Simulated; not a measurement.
# Single-point calculation, with input and output: EuCo$_{2}$P$_{2}$ (part 1 of 2)

System: EuCo$_{2}$P$_{2}$ (10 atoms in the cell).
Method: DFT PBE+U, spin-orbit coupling, plane waves, PAW, Ueff = 6 eV on Eu f.

Figures and captions count atoms from 1; the log counts them from 0 in places.

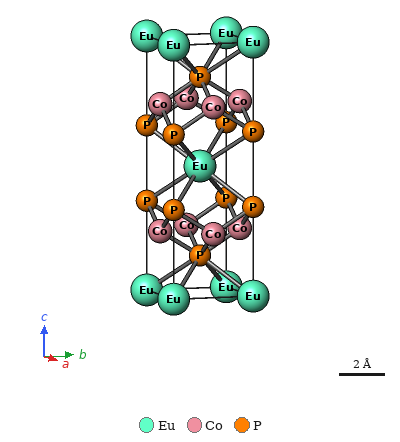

Figure 1. The structure (ball-and-stick view of the cell of the calculation, seen slightly off an axis).

### The input
```yaml
crystal:
  lattice:
    - [3.7585727651, 0.0, 0.0]
    - [0.0, 3.7585727651, 0.0]
    - [0.0, 0.0, 11.4537234002]
  atoms:
    - { symbol: Eu, position: [0.0, 0.0, 0.0002013309], spin: 7.0, spin_axis: [1.0, 0.0, 0.0] }
    - { symbol: Co, position: [0.0, 0.5, 0.2500484845], spin: 1.5, spin_axis: [1.0, 0.0, 0.0] }
    - { symbol: Co, position: [0.5, 0.0, 0.2500484845], spin: 1.5, spin_axis: [1.0, 0.0, 0.0] }
    - { symbol: P, position: [0.0, 0.0, 0.3513796633] }
    - { symbol: P, position: [0.0, 0.0, 0.6483216336] }
    - { symbol: Eu, position: [0.5, 0.5, 0.5002018687], spin: 7.0, spin_axis: [-1.0, 0.0, 0.0] }
    - { symbol: Co, position: [0.5, 1.0, 0.7500487222], spin: 1.5, spin_axis: [-1.0, 0.0, 0.0] }
    - { symbol: Co, position: [1.0, 0.5, 0.7500487222], spin: 1.5, spin_axis: [-1.0, 0.0, 0.0] }
    - { symbol: P, position: [0.5, 0.5, 0.8513798063] }
    - { symbol: P, position: [0.5, 0.5, 1.1483212839] }
basis:
  ecutwfc: 420
  ecutrho_ratio: 4
kpoints:
  mp_grid: { grid: [4, 4, 2] }
hamiltonian:
  xc: pbe
  hubbard: { sites: [{ species: Eu, l: f, u_eff: 6.0 }] }
scf:
  occupations: { method: gaussian, width: 0.05 }
  convergence: { dr2_threshold: 1.0e-10 }
output:
  forces: true
  stress: true
  eigenvalues: true
  populations: true
  hubbard: { sites: [{ species: Eu, l: f }, { species: Co, l: d }] }
magnetization:
  noncollinear: true
  spin_orbit: true
```

Run on 8 threads of Intel Xeon @ 2.70GHz, 189 GiB of memory available, shared host.

Launch command:
```bash
dft run input.yaml --threads 8 --pin off --max-ram 22528MiB --backend cpu --events-out ev --progress --plain --runs-dir out
```

### Log
```
Warning: the atoms were moved onto the symmetric positions of the space group found under crystal.symmetry.tolerance 1.0e-5 (fractional; no operation is sought that the atoms, as they stand in a round, miss by more than twice it, and no atom is moved by as much as it), and the run uses the moved positions. Before a round's move an operation carried an atom to 6.16e-6 Å from where it should land, the largest such distance. Atom 0 (counting from 0) moved farthest, by 3.08e-6 Å; the longest move in fractions of the cell, of whichever atom, is 0.02 of the tolerance, in 1 round. To run the atoms as typed, lower crystal.symmetry.tolerance until the operations that they miss are no longer found, or set crystal.symmetry.detect: false (a key that needs symmetry detection or time reversal refuses this as the deck is read). The positions used, in the order of the run's atom list: position: [0.0, 0.0, 0.00020159980000004722]; position: [0.0, 0.5, 0.25004860334999995]; position: [0.5, 0.0, 0.25004860334999995]; position: [0.0, 0.0, 0.3513797348]; position: [0.0, 0.0, 0.64832145875]; position: [0.5, 0.5, 0.5002015998]; position: [0.5, 1.0, 0.75004860335]; position: [1.0, 0.5, 0.75004860335]; position: [0.5, 0.5, 0.8513797348]; position: [0.5, 0.5, 1.1483214587500001];
Eu: projections on atomic orbitals take those of the free atom [Kr 4d10] 4f7 5s2 5p6 5d0 6s2, of charge +0.00 (hamiltonian.pseudopotentials.projection_atoms); the dataset's partial waves leave at most 9.9e-4 of an orbital's norm unspanned inside its sphere
Co: projections on atomic orbitals take those of the free atom [Ne] 3s2 3p6 3d7 4s2, of charge +0.00 (hamiltonian.pseudopotentials.projection_atoms); the dataset's partial waves leave at most 1.4e-9 of an orbital's norm unspanned inside its sphere
P: projections on atomic orbitals take those of the free atom [Ne] 3s2 3p3, of charge +0.00 (hamiltonian.pseudopotentials.projection_atoms); the dataset's partial waves leave at most 7.7e-12 of an orbital's norm unspanned inside its sphere
Engine: dft, x86_64-unknown-linux-gnu
Pseudopotentials: kind: paw_fr
Pseudopotential: Eu, paw_fr, valence charge 17, recommended cutoff 420 eV (normal), Eu.paw#standard-fr
Pseudopotential: Co, paw_fr, valence charge 17, recommended cutoff 420 eV (normal), Co.paw#standard-fr
Pseudopotential: P, paw_fr, valence charge 5, recommended cutoff 420 eV (normal), P.paw#standard-fr
Functional definition: PBE
  parameter kappa = 0.804
  parameter beta = 0.06672455060314922
  exchange = pbe_x(kappa = kappa, mu = beta*pi^2/3)
  correlation = pbe_c(beta = beta)
Crystal: 10 atoms, lattice volume = 161.805 Å³
Basis set: ecut = 420 eV, 3143 PW (Γ), exchange–correlation on 54×54×160 points (8 copies of the dense FFT grid, shifted against one another)
Bands: 148, of which v1, the nominal top of the filled ones, is band 122 counted from 1 (121 counted from 0)
Symmetry: 4 space group operations + 4 with time reversal
Magnetic group: BNS 31.134 (UNI 232), of the structure as read, at distance tolerance 5.4e-5 Å
k-points: 18 of 32
Projection manifold: j_resolved (fully-relativistic pseudo-atomic orbitals)
Non-local potential: Eu, projectors of the file, l = 0: 3, l = 1: 4, l = 2: 4, l = 3: 6
Non-local potential: Co, projectors of the file, l = 0: 3, l = 1: 4, l = 2: 6, l = 3: 2
Non-local potential: P, projectors of the file, l = 0: 2, l = 1: 4, l = 2: 4
PAW form: soft (Blöchl's): semilocal exchange-correlation on the pseudo side does not see the compensation charge
PAW one-centre angular grid: Eu, 590 points (default); XC on 64 Gauss nodes
PAW one-centre angular grid: Co, 590 points (default); XC on 64 Gauss nodes
PAW one-centre angular grid: P, 110 points (default); XC on 64 Gauss nodes
Initial density: superposition of atomic densities (chi_scale 0.1, normalization cell)
Starting moments: Σ|m| = 20 μB on 6 of 10 sites
Initial wavefunctions: pseudopotential atomic-orbital guess
Functional: x = pbe(κ = 0.804, μ = 0.2195149727645171), c = pbe(β = 0.06672455060314922)
SCF iter   1: F=—  HF=-41085.192905 eV  |F-HF|=—  |Δ(HF+E_count)|=         —  Δρ=4.01e-1  dr2=2.12e1  dr2_m=5.97e1  ethr=3.10e-3  |M|=3.94e-16 ∫|m|=1.75e1 μB  |m|>n=0.0e0 m-floor=0.0e0 τ_xc=0.0e0 mc-row=0.0e0  β_m=0.30  ⟨swp⟩=7.4  Hψ=13333  notcnv=0  defer=61
preconditioner: auto → Kerker (q_TF=auto, 2.603 Å⁻¹)  [metal: Δε(μ)=0.035 eV  Ē_g=8.603 eV  σ=0.050 eV  W_gap=0.38  n_scr=48 (ndim 8)  ℏωp=27.1 eV  f_vac=0.000  D(μ)=7.59/eV (n_scr^D=74)]
spin=Noncollinear: Kerker preconditioning applied to the charge; magnetization (m_x, m_y, m_z) channels mix plain (no charge-response kernel on spin).
SCF iter   2: F=—  HF=-41086.319812 eV  |F-HF|=—  |Δ(HF+E_count)|=    1.13e0  Δρ=2.77e-1  dr2=4.24e0  dr2_m=2.85e1  ethr=3.10e-3  |M|=4.57e-15 ∫|m|=1.76e1 μB  |m|>n=0.0e0 m-floor=0.0e0 τ_xc=1.1e-3 mc-row=0.0e0  β_m=0.30  ⟨swp⟩=3.0  Hψ=4912  notcnv=0  defer=332
SCF iter   3: F=—  HF=-41087.195959 eV  |F-HF|=—  |Δ(HF+E_count)|=   8.76e-1  Δρ=1.94e-1  dr2=3.80e0  dr2_m=1.39e1  ethr=3.10e-3  |M|=6.39e-15 ∫|m|=1.73e1 μB  |m|>n=0.0e0 m-floor=0.0e0 τ_xc=1.1e-3 mc-row=0.0e0  β_m=0.30  ⟨swp⟩=2.3  Hψ=3858  notcnv=0  defer=338
SCF iter   4: F=—  HF=-41087.283886 eV  |F-HF|=—  |Δ(HF+E_count)|=   8.79e-2  Δρ=1.28e-1  dr2=5.61e-1  dr2_m=6.09e0  ethr=3.10e-3  |M|=7.73e-15 ∫|m|=1.70e1 μB  |m|>n=0.0e0 m-floor=0.0e0 τ_xc=1.4e-3 mc-row=0.0e0  β_m=0.30  ⟨swp⟩=2.6  Hψ=4402  notcnv=0  defer=340
SCF iter   5: F=—  HF=-41087.888977 eV  |F-HF|=—  |Δ(HF+E_count)|=   6.05e-1  Δρ=1.13e-1  dr2=5.64e-1  dr2_m=4.76e0  ethr=4.60e-4  |M|=5.52e-15 ∫|m|=1.70e1 μB  |m|>n=0.0e0 m-floor=0.0e0 τ_xc=1.7e-3 mc-row=0.0e0  β_m=0.30  ⟨swp⟩=3.2  Hψ=4746  notcnv=0  defer=344
SCF iter   6: F=—  HF=-41087.759096 eV  |F-HF|=—  |Δ(HF+E_count)|=   1.30e-1  Δρ=7.32e-2  dr2=5.08e-2  dr2_m=1.99e0  ethr=4.60e-4  |M|=7.33e-15 ∫|m|=1.68e1 μB  |m|>n=0.0e0 m-floor=0.0e0 τ_xc=1.7e-3 mc-row=0.0e0  β_m=0.30  ⟨swp⟩=2.3  Hψ=4846  notcnv=0  defer=344
SCF iter   7: F=—  HF=-41087.849552 eV  |F-HF|=—  |Δ(HF+E_count)|=   9.05e-2  Δρ=5.31e-2  dr2=5.10e-2  dr2_m=1.04e0  ethr=4.17e-5  |M|=7.89e-15 ∫|m|=1.66e1 μB  |m|>n=0.0e0 m-floor=0.0e0 τ_xc=1.8e-3 mc-row=0.0e0  β_m=0.30  ⟨swp⟩=2.2  Hψ=4411  notcnv=0  defer=344
SCF iter   8: F=—  HF=-41087.909499 eV  |F-HF|=—  |Δ(HF+E_count)|=   5.99e-2  Δρ=3.70e-2  dr2=5.44e-2  dr2_m=5.09e-1  ethr=4.17e-5  |M|=2.60e-15 ∫|m|=1.65e1 μB  |m|>n=0.0e0 m-floor=0.0e0 τ_xc=1.8e-3 mc-row=0.0e0  β_m=0.30  ⟨swp⟩=2.2  Hψ=4111  notcnv=0  defer=344
SCF iter   9: F=—  HF=-41087.926479 eV  |F-HF|=—  |Δ(HF+E_count)|=   1.70e-2  Δρ=3.10e-2  dr2=1.78e-3  dr2_m=3.55e-1  ethr=4.17e-5  |M|=3.00e-15 ∫|m|=1.64e1 μB  |m|>n=0.0e0 m-floor=0.0e0 τ_xc=1.9e-3 mc-row=0.0e0  β_m=0.30  ⟨swp⟩=2.5  Hψ=4831  notcnv=0  defer=336
SCF iter  10: F=—  HF=-41087.948891 eV  |F-HF|=—  |Δ(HF+E_count)|=   2.24e-2  Δρ=2.32e-2  dr2=5.57e-3  dr2_m=2.00e-1  ethr=1.46e-6  |M|=3.71e-15 ∫|m|=1.63e1 μB  |m|>n=0.0e0 m-floor=0.0e0 τ_xc=1.9e-3 mc-row=0.0e0  β_m=0.30  ⟨swp⟩=2.2  Hψ=4730  notcnv=0  defer=336
SCF iter  11: F=—  HF=-41087.960123 eV  |F-HF|=—  |Δ(HF+E_count)|=   1.12e-2  Δρ=1.88e-2  dr2=3.86e-4  dr2_m=1.31e-1  ethr=1.46e-6  |M|=1.18e-15 ∫|m|=1.63e1 μB  |m|>n=0.0e0 m-floor=0.0e0 τ_xc=1.9e-3 mc-row=0.0e0  β_m=0.30  ⟨swp⟩=2.1  Hψ=3963  notcnv=0  defer=336
Mixer restart at iter 11: flushing history
spin-set hold released at iteration 11 (site moments contracting): the magnetisation degrees of freedom join the quasi-Newton model from the next iteration; the mixer history was flushed
SCF iter  12: F=—  HF=-41087.968277 eV  |F-HF|=—  |Δ(HF+E_count)|=   8.15e-3  Δρ=1.51e-2  dr2=2.69e-4  dr2_m=8.47e-2  ethr=3.17e-7  |M|=6.39e-15 ∫|m|=1.62e1 μB  |m|>n=0.0e0 m-floor=0.0e0 τ_xc=1.9e-3 mc-row=0.0e0  β_m=0.57  ⟨swp⟩=2.4  Hψ=4483  notcnv=0  defer=336
SCF iter  13: F=—  HF=-41087.987896 eV  |F-HF|=—  |Δ(HF+E_count)|=   1.96e-2  Δρ=5.04e-3  dr2=3.11e-2  dr2_m=7.58e-3  ethr=2.21e-7  |M|=3.23e-15 ∫|m|=1.60e1 μB  |m|>n=0.0e0 m-floor=0.0e0 τ_xc=1.9e-3 mc-row=0.0e0  β_m=0.63  ⟨swp⟩=3.8  Hψ=6671  notcnv=0  defer=336
SCF iter  14: F=—  HF=-41087.986914 eV  |F-HF|=—  |Δ(HF+E_count)|=   9.82e-4  Δρ=3.75e-3  dr2=1.77e-2  dr2_m=3.94e-3  ethr=2.21e-7  |M|=7.73e-15 ∫|m|=1.60e1 μB  |m|>n=0.0e0 m-floor=0.0e0 τ_xc=1.9e-3 mc-row=0.0e0  β_m=0.79  ⟨swp⟩=3.3  Hψ=6402  notcnv=0  defer=336
SCF iter  15: F=—  HF=-41087.996857 eV  |F-HF|=—  |Δ(HF+E_count)|=   9.94e-3  Δρ=1.21e-2  dr2=1.89e-1  dr2_m=2.58e-3  ethr=2.21e-7  |M|=6.62e-15 ∫|m|=1.59e1 μB  |m|>n=0.0e0 m-floor=0.0e0 τ_xc=1.9e-3 mc-row=0.0e0  β_m=0.51  ⟨swp⟩=3.8  Hψ=6841  notcnv=0  defer=336  recentre
SCF iter  16: F=—  HF=-41087.987630 eV  |F-HF|=—  |Δ(HF+E_count)|=   9.23e-3  Δρ=4.09e-3  dr2=2.13e-2  dr2_m=5.81e-4  ethr=2.21e-7  |M|=6.62e-15 ∫|m|=1.59e1 μB  |m|>n=0.0e0 m-floor=0.0e0 τ_xc=1.9e-3 mc-row=0.0e0  β_m=0.37  ⟨swp⟩=4.0  Hψ=6514  notcnv=0  defer=336
SCF iter  17: F=—  HF=-41087.986577 eV  |F-HF|=—  |Δ(HF+E_count)|=   1.05e-3  Δρ=4.10e-4  dr2=1.34e-4  dr2_m=6.30e-5  ethr=2.21e-7  |M|=5.13e-15 ∫|m|=1.59e1 μB  |m|>n=0.0e0 m-floor=0.0e0 τ_xc=1.9e-3 mc-row=0.0e0  β_m=0.67  ⟨swp⟩=2.5  Hψ=4616  notcnv=0  defer=336
SCF iter  18: F=—  HF=-41087.986615 eV  |F-HF|=—  |Δ(HF+E_count)|=   3.70e-5  Δρ=1.56e-4  dr2=2.74e-5  dr2_m=4.75e-6  ethr=1.10e-7  |M|=5.52e-15 ∫|m|=1.59e1 μB  |m|>n=0.0e0 m-floor=0.0e0 τ_xc=1.9e-3 mc-row=0.0e0  β_m=0.83  ⟨swp⟩=2.0  Hψ=3841  notcnv=0  defer=336
SCF iter  19: F=—  HF=-41087.986623 eV  |F-HF|=—  |Δ(HF+E_count)|=   8.47e-6  Δρ=5.35e-5  dr2=4.56e-6  dr2_m=3.37e-7  ethr=2.24e-8  |M|=4.26e-15 ∫|m|=1.59e1 μB  |m|>n=0.0e0 m-floor=0.0e0 τ_xc=1.9e-3 mc-row=0.0e0  β_m=0.92  ⟨swp⟩=2.1  Hψ=4092  notcnv=0  defer=336
SCF iter  20: F=—  HF=-41087.986246 eV  |F-HF|=—  |Δ(HF+E_count)|=   3.77e-4  Δρ=7.86e-5  dr2=8.19e-6  dr2_m=4.62e-8  ethr=3.74e-9  |M|=5.44e-15 ∫|m|=1.59e1 μB  |m|>n=0.0e0 m-floor=0.0e0 τ_xc=1.9e-3 mc-row=0.0e0  β_m=0.86  ⟨swp⟩=2.0  Hψ=4283  notcnv=0  defer=336
SCF iter  21: F=—  HF=-41087.986245 eV  |F-HF|=—  |Δ(HF+E_count)|=   4.68e-7  Δρ=8.76e-6  dr2=8.29e-8  dr2_m=3.75e-8  ethr=3.74e-9  |M|=5.28e-15 ∫|m|=1.59e1 μB  |m|>n=0.0e0 m-floor=0.0e0 τ_xc=1.9e-3 mc-row=0.0e0  β_m=0.93  ⟨swp⟩=2.0  Hψ=3396  notcnv=0  defer=336
SCF iter  22: F=—  HF=-41087.986245 eV  |F-HF|=—  |Δ(HF+E_count)|=   1.02e-7  Δρ=6.13e-6  dr2=5.30e-8  dr2_m=9.72e-9  ethr=6.80e-11  |M|=4.73e-15 ∫|m|=1.59e1 μB  |m|>n=0.0e0 m-floor=0.0e0 τ_xc=1.9e-3 mc-row=0.0e0  β_m=0.97  ⟨swp⟩=3.0  Hψ=4901  notcnv=0  defer=336
SCF iter  23: F=—  HF=-41087.986245 eV  |F-HF|=—  |Δ(HF+E_count)|=   3.38e-8  Δρ=1.22e-5  dr2=1.82e-7  dr2_m=4.39e-9  ethr=4.34e-11  |M|=5.76e-15 ∫|m|=1.59e1 μB  |m|>n=0.0e0 m-floor=0.0e0 τ_xc=1.9e-3 mc-row=0.0e0  β_m=0.85  ⟨swp⟩=2.4  Hψ=4202  notcnv=0  defer=336  recentre
SCF iter  24: F=—  HF=-41087.986245 eV  |F-HF|=—  |Δ(HF+E_count)|=   6.82e-9  Δρ=1.10e-5  dr2=1.55e-7  dr2_m=8.31e-9  ethr=4.34e-11  |M|=5.44e-15 ∫|m|=1.59e1 μB  |m|>n=0.0e0 m-floor=0.0e0 τ_xc=1.9e-3 mc-row=0.0e0  β_m=0.56  ⟨swp⟩=2.1  Hψ=3976  notcnv=0  defer=336
SCF iter  25: F=—  HF=-41087.986245 eV  |F-HF|=—  |Δ(HF+E_count)|=   3.57e-9  Δρ=1.26e-6  dr2=2.11e-9  dr2_m=5.34e-10  ethr=4.34e-11  |M|=6.54e-15 ∫|m|=1.59e1 μB  |m|>n=0.0e0 m-floor=0.0e0 τ_xc=1.9e-3 mc-row=0.0e0  β_m=0.73  ⟨swp⟩=2.1  Hψ=3326  notcnv=0  defer=336
SCF iter  26: F=—  HF=-41087.986245 eV  |F-HF|=—  |Δ(HF+E_count)|=  8.59e-10  Δρ=2.12e-6  dr2=6.08e-9  dr2_m=5.43e-11  ethr=1.73e-12  |M|=6.54e-15 ∫|m|=1.59e1 μB  |m|>n=0.0e0 m-floor=0.0e0 τ_xc=1.9e-3 mc-row=0.0e0  β_m=0.73  ⟨swp⟩=2.8  Hψ=4697  notcnv=0  defer=336
SCF iter  27: F=—  HF=-41087.986245 eV  |F-HF|=—  |Δ(HF+E_count)|=  1.75e-10  Δρ=7.31e-7  dr2=7.13e-10  dr2_m=1.71e-11  ethr=1.73e-12  |M|=5.13e-15 ∫|m|=1.59e1 μB  |m|>n=0.0e0 m-floor=0.0e0 τ_xc=1.9e-3 mc-row=0.0e0  β_m=0.74  ⟨swp⟩=2.0  Hψ=3377  notcnv=0  defer=336
SCF iter  28: F=—  HF=-41087.986245 eV  |F-HF|=—  |Δ(HF+E_count)|=  8.00e-11  Δρ=3.88e-7  dr2=1.86e-10  dr2_m=9.67e-12  ethr=1.00e-12  |M|=6.07e-15 ∫|m|=1.59e1 μB  |m|>n=0.0e0 m-floor=0.0e0 τ_xc=1.9e-3 mc-row=0.0e0  β_m=0.87  ⟨swp⟩=2.0  Hψ=3144  notcnv=0  defer=336
SCF iter  29: F=-41087.986245 eV  HF=-41087.986245 eV  |F-HF|=2.91e-11  |Δ(HF+E_count)|=  7.28e-12  Δρ=1.94e-7  dr2=5.01e-11  dr2_m=2.56e-12  ethr=1.00e-12  |M|=6.47e-15 ∫|m|=1.59e1 μB  |m|>n=0.0e0 m-floor=0.0e0 τ_xc=1.9e-3 mc-row=0.0e0  ⟨swp⟩=21.7  Hψ=20865  notcnv=0
SCF 1 converged in 29 iterations: F = -41087.986245 eV  dr2 = 5.01e-11
  greatest PAW one-centre occupation: 1.000 electrons in one spin orbital (limit 2), on the Co atom at site 7 (counted from 0), in its partial waves of l = 1
```

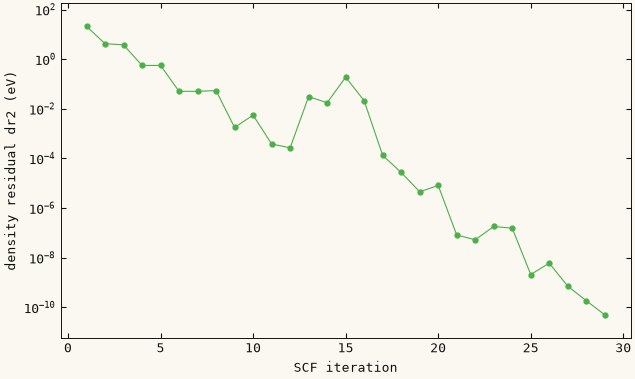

Figure 2. Convergence of the self-consistent field: density residual dr2 against the SCF iteration. The residual falls unevenly and jumps up by a factor of two or more 5 times on the way down.

```
SCF converged after 29 iterations
Magnetization: |M| = 0.0000 μB,  M = (+0.0000, -0.0000, +0.0000) μB
Absolute magnetization: 15.8688 μB (∫|m|, with the PAW one-centre terms)
  site 0: m = (+6.8530, +0.0000, +0.0000) μB, |m| = 6.8530 μB  (R = 1.30 Å)
  site 1: m = (+0.3577, -0.0000, +0.0000) μB, |m| = 0.3577 μB  (R = 0.91 Å)
  site 2: m = (+0.3574, -0.0000, +0.0000) μB, |m| = 0.3574 μB  (R = 0.91 Å)
  site 3: m = (+0.0351, -0.0000, -0.0000) μB, |m| = 0.0351 μB  (R = 0.91 Å)
  site 4: m = (+0.0338, +0.0000, -0.0000) μB, |m| = 0.0338 μB  (R = 0.91 Å)
  site 5: m = (-6.8530, +0.0000, +0.0000) μB, |m| = 6.8530 μB  (R = 1.30 Å)
  site 6: m = (-0.3577, +0.0000, +0.0000) μB, |m| = 0.3577 μB  (R = 0.91 Å)
  site 7: m = (-0.3574, +0.0000, +0.0000) μB, |m| = 0.3574 μB  (R = 0.91 Å)
  site 8: m = (-0.0351, +0.0000, +0.0000) μB, |m| = 0.0351 μB  (R = 0.91 Å)
  site 9: m = (-0.0338, -0.0000, +0.0000) μB, |m| = 0.0338 μB  (R = 0.91 Å)
Free energy (F): -41087.986245 eV
Harris-Foulkes:  -41087.986245 eV  (|F-HF|=2.91e-11)
Internal energy: -41087.971786 eV  (E = F + TS)
E sigma→0 (E₀):  -41087.979016 eV
Entropy (-TS):   -0.014459 eV (-1.446 meV/atom)
Fermi energy:    13.754933 eV
--- Per-component energies (eV) ---
  E_band       = -1133.299588
  E_kinetic    = 2822.898530
  E_local      = -20279.233586  (includes V_loc(G=0)·N_el)
  E_nonlocal   = 2910.606144
  E_hartree    = 8691.385131
  E_xc         = -1244.641484
  E_vxc        = -1480.964490  (∫ρ·V_xc dr)
  E_hubbard    = 0.475832  (on-site DFT+U / exact-exchange correction)
  E_vhub       = -40.770731  (the Hubbard potential's part of the band-sum identity)
  E_paw        = -21143.125478  (= ΣΔE_a)
  E_vpaw       = -2448.605170  (= ΣTr[D̂ρ^β])
  E_aug_tail   = 0.000309  (compensation charges beyond the density's cutoff)
  E_ewald      = -12846.337184
  E_smearing   = -0.014459  (= −TS)
  E_closure    = 0.000000  (closes the sum)
  Σ components = -41087.986245   (vs F -41087.986245, Δ=0.00e0)
--- Hubbard shell moments (per corrected site; Tr N, ν in electrons; μ in μ_B) ---
  shell 0: Tr N=6.9537  μ_S=(+6.8827, -0.0000, +0.0000)  μ_L=(-0.0047, +0.0000, -0.0000)  μ=(+6.8780, +0.0000, -0.0000)  ν=0.1916 along (+1.000, +0.000, +0.000)
  shell 1: Tr N=6.9537  μ_S=(-6.8827, -0.0000, +0.0000)  μ_L=(+0.0047, -0.0000, -0.0000)  μ=(-6.8780, -0.0000, +0.0000)  ν=0.1916 along (-1.000, -0.000, +0.000)
```

Timing: the PBE+U single point with spin-orbit coupling behind this (10 atoms in its input) took 91 s on 8 threads of Intel Xeon at 2.7 GHz. The machine was shared, so the time is rough. The program was a development build.
